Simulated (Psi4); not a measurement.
# doublet CO+: levels of theory compared

Wanted: a comparison of 6 runs (UHF/STO-3G, UHF/3-21G, UB3LYP/6-31G*, UHSE06/aug-cc-pVTZ, UMP3/aug-cc-pVTZ) of doublet CO+. 

The results are computed with Psi4 1.11.

2 further runs of the same task are left out: 1 that didn't finish, 1 set aside as unsound or not needed.

## 1. Starting point

CO+ has 2 atoms, charge +1, and is taken as a doublet. As SMILES of the parent species, `[C-]#[O+]`. The coordinates come from a PBE0-D4/def2-TZVP relaxation. That shape belongs to the parent species and isn't relaxed for this state.

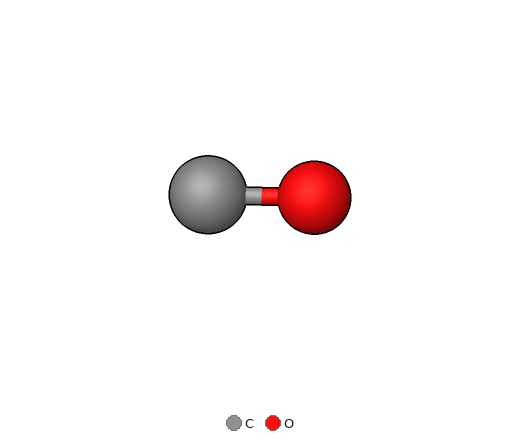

The structure, seen from a chosen angle (carbon grey, oxygen red).

## 2. Energy and forces at UHF/STO-3G (run 1)

File co.inp:

```
memory 1600 MB

molecule system {
  1 2
  C
  O 1 R2

  R2 = 1.123331
  symmetry c1
}

set globals {
  basis         STO-3G
  reference     uhf
  puream        true
  e_convergence 1e-09
  d_convergence 1e-08
  scf_type      pk
  maxiter       100
}

energy_value, wavefunction = gradient("hf", return_wfn=True)
oeprop(wavefunction, "LOWDIN_CHARGES", "DIPOLE", "MAYER_INDICES")
print_variables()
```

Started as:

```
psi4 co.inp co.out -n 1
```

co.out:

```text
[...]
  Running in c1 symmetry.
[...]
  Nuclear repulsion =   22.611773477416719
[...]
  Multiplicity = 2
[...]
  Nalpha       = 7
  Nbeta        = 6
[...]
    Number of basis functions: 10
[...]
   @UHF iter   1:  -110.72347704998089   -6.10847e-01   3.54381e-02 DIIS/ADIIS
[...]
   @UHF iter  16:  -110.81829644556284   -1.84741e-13   5.32981e-10 DIIS
[...]
   @S^2 Observed:                1.130858347E+00
[...]
    Orbital Energies [Eh]
    ---------------------
    Alpha Occupied:
       1A    -21.039171     2A    -11.778728     3A     -1.922020
       4A     -1.199202     5A     -1.043981     6A     -1.002134
       7A     -1.002134
    Alpha Virtual:
       8A     -0.190405     9A     -0.190405    10A      0.498794
    Beta Occupied:
       1A    -21.063564     2A    -11.721411     3A     -1.985002
       4A     -1.147800     5A     -1.083474     6A     -1.083474
[...]
  @UHF Final Energy:  -110.81829644556284
   => Energetics <=
    Nuclear Repulsion Energy =             22.6117734774167189
    One-Electron Energy =                -189.7880447681105522
    Two-Electron Energy =                  56.3579748451309825
    Total Energy =                       -110.8182964455628365
  UHF NO Occupations:
  HONO-2 :    5  A 1.9002071
  HONO-1 :    6  A 1.9002071
[...]
  -Total Gradient:
     Atom            X                  Y                   Z
    ------   -----------------  -----------------  -----------------
       1        0.000000000000    -0.000000000000     0.168728773766
       2       -0.000000000000     0.000000000000    -0.168728773766
[...]
 Multipole Moments:
 ------------------------------------------------------------------------------------
     Multipole            Electronic (a.u.)      Nuclear  (a.u.)        Total (a.u.)
 ------------------------------------------------------------------------------------
 L = 1.  Multiply by 2.5417464519 to convert [e a0] to [Debye]
 Dipole X            :          0.0000000            0.0000000            0.0000000
 Dipole Y            :         -0.0000000            0.0000000           -0.0000000
 Dipole Z            :         -0.9940179            0.0023137           -0.9917042
 Magnitude           :                                                    0.9917042
[...]
```

Wall time 1.1 s (1 thread of Intel Xeon 6975P-C (Granite Rapids), shared host); peak memory 0.18 GiB.

## 3. A single-point energy at UHF/3-21G (run 2)

File job.in:

```
memory 1.6 GB

molecule {
  1 2
  C      0.479900    -0.155100     0.247200
  O     -0.479900     0.155100    -0.247200
  units angstrom
  symmetry c1
  no_reorient
  no_com
}

set reference uhf
set puream true
set e_convergence 1e-09
set d_convergence 1e-08
set scf_type pk
set maxiter 100

e, wfn = energy('hf/3-21G', return_wfn=True)
oeprop(wfn, 'MAYER_INDICES', 'WIBERG_LOWDIN_INDICES', 'QUADRUPOLE')
print_variables()
```

Started as:

```
psi4 job.in job.out -n 1
```

job.out:

```text
[...]
  Running in c1 symmetry.
[...]
  Nuclear repulsion =   22.611783293223226
[...]
  Multiplicity = 2
[...]
  Nalpha       = 7
  Nbeta        = 6
[...]
    Number of basis functions: 18
[...]
   @UHF iter   1:  -111.50039267806845   -1.70805e-01   2.41848e-02 ADIIS/DIIS
[...]
   @UHF iter  15:  -111.61575540879656   -6.11067e-13   1.60521e-09 DIIS
[...]
   @S^2 Observed:                1.068723101E+00
[...]
    Orbital Energies [Eh]
    ---------------------
    Alpha Occupied:
       1A    -21.018217     2A    -11.836657     3A     -1.942305
       4A     -1.200884     5A     -1.078526     6A     -1.007160
       7A     -1.007160
    Alpha Virtual:
       8A     -0.245220     9A     -0.245220    10A      0.126321
      11A      0.485446    12A      0.485446    13A      0.601664
      14A      0.931207    15A      1.422008    16A      1.462086
      17A      1.462086    18A      2.933513
    Beta Occupied:
[...]
  @UHF Final Energy:  -111.61575540879656
   => Energetics <=
    Nuclear Repulsion Energy =             22.6117832932232261
    One-Electron Energy =                -191.2081046192931240
    Two-Electron Energy =                  56.9805659172733385
    Total Energy =                       -111.6157554087965593
  UHF NO Occupations:
  HONO-2 :    5  A 1.9172964
  HONO-1 :    6  A 1.9172964
[...]
 Multipole Moments:
 ------------------------------------------------------------------------------------
     Multipole            Electronic (a.u.)      Nuclear  (a.u.)        Total (a.u.)
 ------------------------------------------------------------------------------------
 L = 1.  Multiply by 2.5417464519 to convert [e a0] to [Debye]
 Dipole X            :          2.7438459           -1.8137591            0.9300867
 Dipole Y            :         -0.8867899            0.5861930           -0.3005969
 Dipole Z            :          1.4133751           -0.9342806            0.4790945
 Magnitude           :                                                    1.0885547
 L = 2.  Multiply by 1.3450342976 to convert [e a0^2] to [Debye ang]
 Quadrupole XX       :        -16.9558416           11.5140277           -5.4418139
 Quadrupole XY       :          3.5068383           -3.7212455           -0.2144071
[...]
```

It took 1.2 s on 1 thread of Intel Xeon 6975P-C (Granite Rapids), shared host; peak memory 0.18 GiB.

Run 3 isn't shown in full; the table further down has it.

## 4. The energy at UB3LYP/6-31G(d) (Cartesian functions) (run 4)

File calc.py:

```python
import psi4

psi4.set_memory(1600000000)
psi4.set_num_threads(1)
psi4.set_output_file('run.log', False)

m = psi4.geometry("""
1 2
C      0.90687957    -0.29309652     0.46714030
O     -0.90687957     0.29309652    -0.46714030
units au
symmetry c1
no_reorient
no_com
""")

psi4.set_options({
    'reference': 'uks',
    'puream': False,
    'e_convergence': 1e-09,
    'd_convergence': 1e-08,
    'scf_type': 'pk',
    'dft_radial_points': 99,
    'dft_spherical_points': 590,
    'maxiter': 100,
})

result, w = psi4.energy("b3lyp/6-31G*", return_wfn=True)
psi4.oeprop(w, "MULLIKEN_CHARGES", "QUADRUPOLE", "DIPOLE")
print(f'b3lyp/6-31G* energy: {result:.10f} Eh')
for k, v in sorted(psi4.core.scalar_variables().items()):
    print(f'{k:45s} {v:18.10f}')
```

Started as:

```
python calc.py
```

run.log:

```text
[...]
  Running in c1 symmetry.
[...]
  Nuclear repulsion =   22.611783245024757
[...]
  Multiplicity = 2
[...]
  Nalpha       = 7
  Nbeta        = 6
[...]
    Number of basis functions: 30
[...]
   @UKS iter   1:  -112.70244869881444    1.41932e-01   1.52838e-02 DIIS/ADIIS
[...]
   @UKS iter  12:  -112.79355604771058   -2.98428e-13   1.09193e-09 DIIS
[...]
   @S^2 Observed:                7.648775642E-01
[...]
    Orbital Energies [Eh]
    ---------------------
    Alpha Occupied:
       1A    -19.687415     2A    -10.823070     3A     -1.574661
       4A     -0.970088     5A     -0.864660     6A     -0.863777
       7A     -0.863777
    Alpha Virtual:
       8A     -0.436504     9A     -0.436504    10A     -0.068163
      11A      0.151445    12A      0.151445    13A      0.173082
      14A      0.363192    15A      0.476998    16A      0.590418
      17A      0.590418    18A      1.043383    19A      1.060712
      20A      1.060712    21A      1.117908    22A      1.117908
      23A      1.554239    24A      1.554239    25A      1.956868
[...]
  @UKS Final Energy:  -112.79355604771058
   => Energetics <=
    Nuclear Repulsion Energy =             22.6117832450247569
    One-Electron Energy =                -192.6046368842234813
    Two-Electron Energy =                  68.1143524815702648
    DFT Exchange-Correlation Energy =     -10.9150548900821214
    Empirical Dispersion Energy =           0.0000000000000000
    VV10 Nonlocal Energy =                  0.0000000000000000
    Total Energy =                       -112.7935560477105810
[...]
 Multipole Moments:
 ------------------------------------------------------------------------------------
     Multipole            Electronic (a.u.)      Nuclear  (a.u.)        Total (a.u.)
 ------------------------------------------------------------------------------------
 L = 1.  Multiply by 2.5417464519 to convert [e a0] to [Debye]
 Dipole X            :          2.6050588           -1.8137591            0.7912997
 Dipole Y            :         -0.8419350            0.5861930           -0.2557420
 Dipole Z            :          1.3418848           -0.9342806            0.4076042
 Magnitude           :                                                    0.9261211
 L = 2.  Multiply by 1.3450342976 to convert [e a0^2] to [Debye ang]
 Quadrupole XX       :        -16.2877411           11.5140278           -4.7737133
 Quadrupole XY       :          3.3490411           -3.7212454           -0.3722043
[...]
  Mulliken Charges: (a.u.)
   Center  Symbol    Alpha    Beta     Spin     Total
       1     C     3.09281  2.02709  1.06573  0.88010
       2     O     3.90719  3.97291 -0.06573  0.11990
   Total alpha =  7.00000, Total beta =  6.00000, Total charge =  1.00000
```

Standard output:

```text
b3lyp/6-31G* energy: -112.7935560477 Eh
CURRENT ENERGY                                   -112.7935560477
CURRENT REFERENCE ENERGY                         -112.7935560477
DD SOLVATION ENERGY                                 0.0000000000
DFT FUNCTIONAL TOTAL ENERGY                      -112.7935560477
DFT TOTAL ENERGY                                 -112.7935560477
DFT VV10 ENERGY                                     0.0000000000
DFT XC ENERGY                                     -10.9150548901
GRID ELECTRONS ALPHA                                6.9999999926
GRID ELECTRONS BETA                                 5.9999999921
GRID ELECTRONS TOTAL                               12.9999999847
NUCLEAR REPULSION ENERGY                           22.6117832450
ONE-ELECTRON ENERGY                              -192.6046368842
PCM POLARIZATION ENERGY                             0.0000000000
PE ENERGY                                           0.0000000000
SCF ITERATION ENERGY                             -112.7935560477
SCF ITERATIONS                                     12.0000000000
SCF TOTAL ENERGY                                 -112.7935560477
TWO-ELECTRON ENERGY                                68.1143524816
XC GRID RADIAL POINTS                              99.0000000000
XC GRID SPHERICAL POINTS                          590.0000000000
XC GRID TOTAL POINTS                           109801.0000000000
```

Wall time 3 s (1 thread of Intel Xeon 6975P-C (Granite Rapids), shared host); peak memory 0.29 GiB.

Run 5 isn't shown in full; the table further down has it.

## 5. The energy at UMP3/aug-cc-pVTZ (run 6)

File input.json:

```json
{
  "schema_name": "qcschema_input",
  "schema_version": 1,
  "molecule": {
    "schema_name": "qcschema_molecule",
    "schema_version": 2,
    "symbols": ["C", "O"],
    "geometry": [0.90687957, -0.29309652, 0.4671403, -0.90687957, 0.29309652, -0.4671403],
    "molecular_charge": 1,
    "molecular_multiplicity": 2,
    "fix_symmetry": "c1"
  },
  "driver": "energy",
  "model": {
    "method": "mp3",
    "basis": "aug-cc-pVTZ"
  },
  "keywords": {
    "reference": "uhf",
    "puream": true,
    "e_convergence": 1e-09,
    "d_convergence": 1e-08,
    "scf_type": "pk",
    "num_frozen_docc": 2,
    "maxiter": 100,
    "mp_type": "conv"
  }
}
```

Started as:

```
psi4 --qcschema input.json -n 1 --memory 1600MB
```

stdout:

```text
[...]
  Running in c1 symmetry.
[...]
  Nuclear repulsion =   22.611783245024760
[...]
  Multiplicity = 2
[...]
  Nalpha       = 7
  Nbeta        = 6
[...]
    Number of basis functions: 92
[...]
   @UHF iter   1:  -112.17963049038900   -2.96229e-01   4.92812e-03 ADIIS/DIIS
[...]
   @UHF iter  15:  -112.30185356176949   -9.39337e-12   8.23521e-10 DIIS
[...]
   @S^2 Observed:                9.911269902E-01
[...]
    Orbital Energies [Eh]
    ---------------------
    Alpha Occupied:
       1A    -21.074678     2A    -11.862038     3A     -1.894210
       4A     -1.206866     5A     -1.078372     6A     -0.991857
       7A     -0.991857
    Alpha Virtual:
       8A     -0.244889     9A     -0.244889    10A     -0.119201
      11A     -0.088728    12A     -0.081858    13A     -0.081858
      14A     -0.000830    15A      0.025302    16A      0.025302
      17A      0.054265    18A      0.054265    19A      0.063089
      20A      0.144458    21A      0.163704    22A      0.163704
      23A      0.236576    24A      0.236576    25A      0.243296
[...]
  @UHF Final Energy:  -112.30185356176949
   => Energetics <=
    Nuclear Repulsion Energy =             22.6117832450247604
    One-Electron Energy =                -192.6082821763823745
    Two-Electron Energy =                  57.6946453695881303
    Total Energy =                       -112.3018535617694909
  UHF NO Occupations:
  HONO-2 :    5  A 1.9382658
  HONO-1 :    6  A 1.9382658
[...]
 Multipole Moments:
 ------------------------------------------------------------------------------------
     Multipole            Electronic (a.u.)      Nuclear  (a.u.)        Total (a.u.)
 ------------------------------------------------------------------------------------
 L = 1.  Multiply by 2.5417464519 to convert [e a0] to [Debye]
 Dipole X            :         -0.0000000            0.0000000           -0.0000000
 Dipole Y            :         -0.0000000            0.0000000           -0.0000000
 Dipole Z            :          1.2034185           -0.0023137            1.2011048
 Magnitude           :                                                    1.2011048
[...]
	SCS-MP2 Total Energy (a.u.)        :  -112.60255631573150
	SOS-MP2 Total Energy (a.u.)        :  -112.59587809218188
[...]
	SOS-PI-MP2 Total Energy (a.u.)     :  -112.61849536375206
[...]
	MP2 Total Energy (a.u.)            :  -112.61591276283077
[...]
	SCS-MP3 Total Energy (a.u.)        :  -112.60147324248267
[...]
	MP3 Total Energy (a.u.)            :  -112.61158046983542
[...]
```

The result, in JSON:

```text
{
 "driver": "energy",
 "model": {
  "method": "mp3",
  "basis": "aug-cc-pVTZ"
 },
 "success": true,
 "return_result": -112.61158046983542,
 "properties": {
  "calcinfo_nbasis": 92,
  "calcinfo_nmo": 92,
  "calcinfo_nalpha": 7,
  "calcinfo_nbeta": 6,
  "calcinfo_natom": 2,
  "nuclear_repulsion_energy": 22.61178324502476,
  "return_energy": -112.61158046983542,
  "scf_one_electron_energy": -192.60828217638237,
  "scf_two_electron_energy": 57.69464536958813,
  "scf_dipole_moment": [-1.826615699987177e-15, -5.3431469128960855e-16, 1.2011047790723635],
  "scf_total_energy": -112.30185356176949,
  "scf_iterations": 15,
  "mp2_same_spin_correlation_energy": -0.08788648535943697,
  "mp2_opposite_spin_correlation_energy": -0.22617271570184058,
  "mp2_singles_energy": 0.0,
  "mp2_doubles_energy": -0.31405920106127755,
  "mp2_correlation_energy": -0.3140592010612835,
  "mp2_total_energy": -112.61591276283077
 }
}
```

It took 13 s on 1 thread of Intel Xeon 6975P-C (Granite Rapids), shared host; peak memory 1.1 GiB.

## 6. All runs side by side

```tsv
run	level	task	integration grid	energy (Eh)	HOMO energy (eV)	LUMO energy (eV)	⟨S²⟩	wall time
1	UHF/STO-3G	gradient	–	-110.818296	-27.27	-9.51	1.131	1.1 s
2	UHF/3-21G	energy	–	-111.615755	-27.41	-10.97	1.069	1.2 s
3	UB3LYP/6-31G* (spherical functions)	energy	99 radial × 590 angular	-112.791313	-23.39	-17.70	0.765	2.9 s
4	UB3LYP/6-31G* (Cartesian functions)	energy	99 radial × 590 angular	-112.793556	-23.39	-17.70	0.765	3 s
5	UHSE06/aug-cc-pVTZ	gradient	99 radial × 590 angular	-112.723770	-23.26	-17.37	0.774	18 s
6	UMP3/aug-cc-pVTZ	energy	–	-112.611580	-26.99	-11.03	0.991	13 s
```

## 7. Summary of results

| quantity | value |
| --- | --- |
| run 6: total energy | -112.61158 Eh |
| run 6: HOMO energy (Hartree–Fock orbitals) (highest over α and β) | -26.99 eV |
| run 6: LUMO energy (Hartree–Fock orbitals) (lowest over α and β) | -11.03 eV |
| run 6: correlation energy (2 core orbitals frozen) | -309.7 mEh |
| run 6: ⟨S²⟩ of the reference determinant | 0.991 |

What this shows: Totals of different functionals can't be ranked against each other. In run 1 the basis is minimal, so the values are rough. Spin contamination of the reference: run 1 ⟨S²⟩ = 1.13, run 2 ⟨S²⟩ = 1.07, run 6 ⟨S²⟩ = 0.99. All runs together took 39 s, the longest 18 s.
